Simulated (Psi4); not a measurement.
**SiHCl3: geometry relaxation (part 1 of 3)**

- system: SiHCl3
- method: PBE0/def2-TZVPD, RKS (Psi4 1.11)

The geometry comes from this level: PBE0-D4/def2-TZVP.

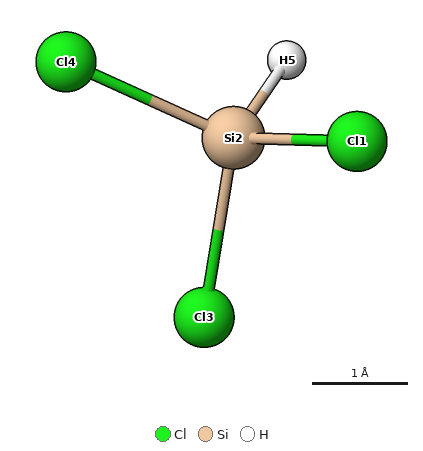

*The starting structure (ball-and-stick view, seen at a tilt; atoms are numbered from 1 in the order of the input).*

Bond lengths as drawn: Cl–Si 2.03 Å and H–Si 1.47 Å.

The input (run.py)
```python
import psi4

psi4.set_memory(1600000000)
psi4.set_num_threads(1)
psi4.core.set_output_file('psi4.out', False)

mol = psi4.geometry("""
0 1
Cl
Si 1 2.029671
Cl 2 2.029635 1 109.49501
Cl 2 2.029674 3 109.49494 1 -120.06075
H 2 1.469038 3 109.44024 1 119.96989
symmetry c1
""")

psi4.set_options({
    'basis': 'def2-TZVPD',
})

E, wfn = psi4.optimize('pbe0', return_wfn=True)
print('E =', round(E, 9))
mol.save_xyz_file('final.xyz', False)
```

Machine: 1 thread of AMD EPYC (Zen 3), 128 GiB of memory available, shared host.

Run as:
```bash
python run.py
```

Output
```
gradient() will perform analytic gradient computation.

   => Loading Basis Set <=

    Name: DEF2-TZVPD
    Role: ORBITAL
    Keyword: BASIS

         ---------------------------------------------------------
                                   SCF
                              RKS Reference
                        1 Threads,   1525 MiB Core
         ---------------------------------------------------------

  ==> Geometry <==

    Molecular point group: c1
    Full point group: C1

    Geometry (in Angstrom), charge = 0, multiplicity = 1:

       Center              X                  Y                   Z               Mass
    ------------   -----------------  -----------------  -----------------  -----------------
         CL          -0.423460719808     0.244190211942    -1.857084094510    34.968852682000
         SI          -0.423460719808     0.244190211942     0.172586905490    27.976926534650
         CL          -0.423460719808    -1.669086948887     0.849926361800    34.968852682000
         CL           1.232503198228     1.202554629326     0.850006784096    34.968852682000
         H           -1.623518183249     0.936032303415     0.661758910361     1.007825032230

  Running in c1 symmetry.

  Rotational constants: A =      0.08175  B =      0.08174  C =      0.04387 [cm^-1]
  Rotational constants: A =   2450.65841  B =   2450.52504  C =   1315.19316 [MHz]
  Nuclear repulsion =  338.990824912152789

  Charge       = 0
  Multiplicity = 1
  Electrons    = 66
  Nalpha       = 33
  Nbeta        = 33

  ==> Algorithm <==

  SCF Algorithm Type is DF.
  DIIS enabled.
  MOM disabled.
  Fractional occupation disabled.
  Guess Type is SAD.
  Energy threshold   = 1.00e-08
  Density threshold  = 1.00e-08
  Integral threshold = 1.00e-12

  ==> Primary Basis <==

  Basis Set: DEF2-TZVPD
    Blend: DEF2-TZVPD
    Number of shells: 68
    Number of basis functions: 190
    Number of Cartesian functions: 214
    Spherical Harmonics?: true
    Max angular momentum: 3

  ==> DFT Potential <==

   => LibXC <=

    Version 7.1.2

   => Composite Functional: PBE0 <=

    PBE0 Hyb-GGA Exchange-Correlation Functional

    Deriv               =              1
    GGA                 =           TRUE
    Meta                =          FALSE

    Exchange Hybrid     =           TRUE
    MP2 Hybrid          =          FALSE

   => Exchange Functionals <=

    0.7500   Perdew, Burke & Ernzerhof

   => Exact (HF) Exchange <=

    0.2500               HF

   => Correlation Functionals <=

    1.0000   Perdew, Burke & Ernzerhof

   => LibXC Density Thresholds  <==

    XC_HYB_GGA_XC_PBEH:  1.00E-15

   => Molecular Quadrature <=

    Radial Scheme          =       TREUTLER
    Pruning Scheme         =           NONE
    Nuclear Scheme         =       TREUTLER

    Blocking Scheme        =         OCTREE
    BS radius alpha        =              1
    Pruning alpha          =              1
    Radial Points          =             75
    Spherical Points       =            302
    Total Points           =         109032
    Total Blocks           =            924
    Max Points             =            256
    Max Functions          =            176
    Weights Tolerance      =       1.00E-15

   => Loading Basis Set <=

    Name: (DEF2-TZVPD AUX)
    Role: JKFIT
    Keyword: DF_BASIS_SCF

  ==> Integral Setup <==

  DFHelper Memory: AOs need 0.147 GiB; user supplied 0.667 GiB.
  SCF_SUBTYPE=INCORE selected. In-core MEM_DF algorithm will be used.
  Using in-core AOs.

  ==> MemDFJK: Density-Fitted J/K Matrices <==

    J tasked:                   Yes
    K tasked:                   Yes
    wK tasked:                   No
    Memory [MiB]:               683
    Algorithm:                 Core
    Schwarz Cutoff:           1E-12
    Mask sparsity (%):       3.3130
    Fitting Condition:        1E-10

   => Auxiliary Basis Set <=

  Basis Set: (DEF2-TZVPD AUX)
    Blend: DEF2-UNIVERSAL-JKFIT
    Number of shells: 158
    Number of basis functions: 530
    Number of Cartesian functions: 640
    Spherical Harmonics?: true
    Max angular momentum: 4

  Cached 100.0% of DFT collocation blocks in 0.450 [GiB].

  Minimum eigenvalue in the overlap matrix is 4.8625883199E-04.
  Reciprocal condition number of the overlap matrix is 6.2069877444E-05.
    Using symmetric orthogonalization.

  ==> Pre-Iterations <==

  SCF Guess: Superposition of Atomic Densities via on-the-fly atomic UHF (no occupation information).

   -------------------------
    Irrep   Nso     Nmo
   -------------------------
     A        190     190
   -------------------------
    Total     190     190
   -------------------------

  ==> Iterations <==

                           Total Energy        Delta E     RMS |[F,P]|

   @DF-RKS iter SAD: -1670.30135142207769   -1.67030e+03   0.00000e+00
   @DF-RKS iter   1: -1670.27233619030335    2.90152e-02   2.58658e-03 DIIS/ADIIS
   @DF-RKS iter   2: -1670.29630102792567   -2.39648e-02   1.70961e-03 DIIS/ADIIS
   @DF-RKS iter   3: -1670.32828202978385   -3.19810e-02   2.93370e-04 DIIS/ADIIS
   @DF-RKS iter   4: -1670.32986658433015   -1.58455e-03   7.52204e-05 DIIS
   @DF-RKS iter   5: -1670.32996570944169   -9.91251e-05   8.16200e-06 DIIS
   @DF-RKS iter   6: -1670.32996658868319   -8.79241e-07   3.02728e-06 DIIS
   @DF-RKS iter   7: -1670.32996675586355   -1.67180e-07   4.52448e-07 DIIS
   @DF-RKS iter   8: -1670.32996675987306   -4.00951e-09   8.93907e-08 DIIS
   @DF-RKS iter   9: -1670.32996676003745   -1.64391e-10   9.26514e-09 DIIS
  Energy and wave function converged.

  ==> Post-Iterations <==

   Electrons on quadrature grid:
      Ntotal   =   66.0000104512 ; deviation = 1.045e-05

    Orbital Energies [Eh]
    ---------------------

    Doubly Occupied:

       1A   -101.723825     2A   -101.723823     3A   -101.723816
       4A    -66.355804     5A     -9.551262     6A     -9.551262
       7A     -9.551258     8A     -7.283005     9A     -7.283005
      10A     -7.283002    11A     -7.278065    12A     -7.278064
      13A     -7.278055    14A     -7.278039    15A     -7.278036
      16A     -7.278032    17A     -5.427201    18A     -3.762265
      19A     -3.762263    20A     -3.759352    21A     -0.900804
      22A     -0.864073    23A     -0.864072    24A     -0.570997
      25A     -0.451673    26A     -0.451671    27A     -0.448992
      28A     -0.382261    29A     -0.382259    30A     -0.360860
      31A     -0.360858    32A     -0.354669    33A     -0.346494

    Virtual:

      34A     -0.013837    35A      0.000708    36A      0.000709
      37A      0.006908    38A      0.028905    39A      0.039184
      40A      0.039185    41A      0.057657    42A      0.057866
      43A      0.057866    44A      0.069439    45A      0.069439
      46A      0.093096    47A      0.102152    48A      0.123899
      49A      0.123903    50A      0.125182    51A      0.145729
      52A      0.145731    53A      0.149842    54A      0.162682
      55A      0.162685    56A      0.198999    57A      0.200721
      58A      0.200722    59A      0.207146    60A      0.207147
      61A      0.234445    62A      0.236113    63A      0.247327
      64A      0.247329    65A      0.257980    66A      0.257985
      67A      0.279388    68A      0.285923    69A      0.285923
      70A      0.294682    71A      0.315174    72A      0.363272
      73A      0.363294    74A      0.404683    75A      0.404688
      76A      0.423702    77A      0.426570    78A      0.426576
      79A      0.439176    80A      0.450219    81A      0.450227
      82A      0.465991    83A      0.559357    84A      0.563546
      85A      0.578203    86A      0.578206    87A      0.599355
      88A      0.599355    89A      0.601049    90A      0.608366
      91A      0.608369    92A      0.637328    93A      0.639604
      94A      0.639615    95A      0.663815    96A      0.665192
      97A      0.665214    98A      0.670084    99A      0.693012
     100A      0.713750   101A      0.713759   102A      0.721897
     103A      0.769155   104A      0.769156   105A      0.772347
     106A      0.792038   107A      0.792040   108A      1.057460
     109A      1.057480   110A      1.086032   111A      1.109891
     112A      1.109902   113A      1.206922   114A      1.206945
     115A      1.252979   116A      1.266426   117A      1.266440
     118A      1.275941   119A      1.344971   120A      1.349666
     121A      1.349680   122A      1.393405   123A      1.575004
     124A      1.792038   125A      1.792044   126A      1.878128
     127A      1.878129   128A      1.924956   129A      1.930590
     130A      1.930597   131A      1.940504   132A      1.940517
     133A      1.962408   134A      1.963604   135A      1.965264
     136A      1.965289   137A      1.965395   138A      1.997794
     139A      1.997812   140A      2.005405   141A      2.016152
     142A      2.016159   143A      2.065840   144A      2.072025
     145A      2.072204   146A      2.072214   147A      2.078108
     148A      2.078110   149A      2.097339   150A      2.136255
     151A      2.136291   152A      2.228673   153A      2.228757
     154A      2.244380   155A      2.328078   156A      2.387248
     157A      2.387255   158A      2.396894   159A      2.399064
     160A      2.408114   161A      2.408117   162A      2.439675
     163A      2.491355   164A      2.491364   165A      2.569694
     166A      2.569719   167A      2.598608   168A      2.614779
     169A      2.614814   170A      2.630254   171A      2.772372
     172A      2.968669   173A      3.030160   174A      3.030163
     175A      6.290255   176A      6.400803   177A      6.400830
     178A     10.559301   179A     10.861508   180A     10.880188
     181A     10.880263   182A     10.910703   183A     10.910719
     184A     10.922797   185A     11.182509   186A     11.182518
     187A     11.617376   188A     25.399287   189A     25.399351
     190A     25.551292

    Final Occupation by Irrep:
              A
    DOCC [    33 ]
    NA   [    33 ]
    NB   [    33 ]

  @DF-RKS Final Energy: -1670.32996676003745

   => Energetics <=

    Nuclear Repulsion Energy =            338.9908249121527888
    One-Electron Energy =               -2983.9737970963360567
    Two-Electron Energy =                1054.3879265190153092
    DFT Exchange-Correlation Energy =     -79.7349210948692928
    Empirical Dispersion Energy =           0.0000000000000000
    VV10 Nonlocal Energy =                  0.0000000000000000
    Total Energy =                      -1670.3299667600374505

Computation Completed

Properties will be evaluated at   0.000000,   0.000000,   0.000000 [a0]

Properties computed using the SCF density matrix

 Multipole Moments:

 ------------------------------------------------------------------------------------
     Multipole            Electronic (a.u.)      Nuclear  (a.u.)        Total (a.u.)
 ------------------------------------------------------------------------------------

 L = 1.  Multiply by 2.5417464519 to convert [e a0] to [Debye]
 Dipole X            :          1.6285030           -1.8842050           -0.2557021
 Dipole Y            :         -0.9388709            1.0863647            0.1474938
 Dipole Z            :         -0.6638149            0.7680026            0.1041877
 Magnitude           :                                                    0.3130384

 ------------------------------------------------------------------------------------

	total time  =         13 seconds =       0.22 minutes

         ------------------------------------------------------------
                                   SCF GRAD
         ------------------------------------------------------------

  ==> Geometry <==

    Molecular point group: c1
    Full point group: C1

    Geometry (in Angstrom), charge = 0, multiplicity = 1:

       Center              X                  Y                   Z               Mass
    ------------   -----------------  -----------------  -----------------  -----------------
         CL          -0.423460719808     0.244190211942    -1.857084094510    34.968852682000
         SI          -0.423460719808     0.244190211942     0.172586905490    27.976926534650
         CL          -0.423460719808    -1.669086948887     0.849926361800    34.968852682000
         CL           1.232503198228     1.202554629326     0.850006784096    34.968852682000
         H           -1.623518183249     0.936032303415     0.661758910361     1.007825032230

  Nuclear repulsion =  338.990824912152789

  ==> Basis Set <==

  Basis Set: DEF2-TZVPD
    Blend: DEF2-TZVPD
    Number of shells: 68
    Number of basis functions: 190
    Number of Cartesian functions: 214
    Spherical Harmonics?: true
    Max angular momentum: 3

  ==> DFJKGrad: Density-Fitted SCF Gradients <==

    Gradient:                    1
    J tasked:                  Yes
    K tasked:                  Yes
    wK tasked:                  No
    Integrals threads:           1
    Memory [MiB]:             1144
    Schwarz Cutoff:          1E-12
    Fitting Condition:       1E-10

   => Auxiliary Basis Set <=

  Basis Set: (DEF2-TZVPD AUX)
    Blend: DEF2-UNIVERSAL-JKFIT
    Number of shells: 158
    Number of basis functions: 530
    Number of Cartesian functions: 640
    Spherical Harmonics?: true
    Max angular momentum: 4

  ==> DFT Potential <==

   => LibXC <=

    Version 7.1.2

   => Composite Functional: PBE0 <=

    PBE0 Hyb-GGA Exchange-Correlation Functional

    Deriv               =              1
    GGA                 =           TRUE
    Meta                =          FALSE

    Exchange Hybrid     =           TRUE
    MP2 Hybrid          =          FALSE

   => Exchange Functionals <=

    0.7500   Perdew, Burke & Ernzerhof

   => Exact (HF) Exchange <=

    0.2500               HF

   => Correlation Functionals <=

    1.0000   Perdew, Burke & Ernzerhof

   => LibXC Density Thresholds  <==
```

The Psi4 run behind this (5 atoms in its input) took 38 s (wall time) on one thread of AMD EPYC 7R43 (Zen 3). The machine was shared, so the time is rough.
